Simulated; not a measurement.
# Simulated scanning tunnelling microscopy of W(310)

Constant-current images of W(310), simulated with PBE-D3(BJ), 20 × 12 k-points in the plane, at a sample bias of −0.3 V and +0.3 V. Heights count from the topmost atom.

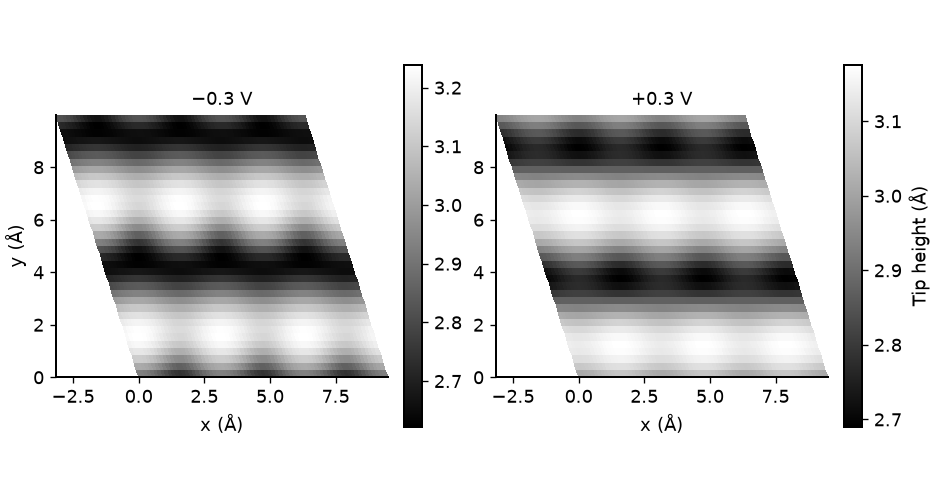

At −0.3 V, where electrons tunnel out of filled states of the sample, the tip stands highest between the atoms, and its height varies by 0.62 Å. At +0.3 V, where electrons tunnel into empty states of the sample, the tip stands highest over a W atom of the outermost layer, and its height varies by 0.48 Å. The images rest on the density of states at the tip's centre (Tersoff–Hamann), without a real tip's shape or forces.

Cost of the run (SCF and DOS, PBE-D3(BJ), W, 10 atoms, k-mesh 20×12×1, cutoff 420 eV): 3.2 min of wall time on 4 threads of AMD EPYC 7B13 (Zen 3), shared host.
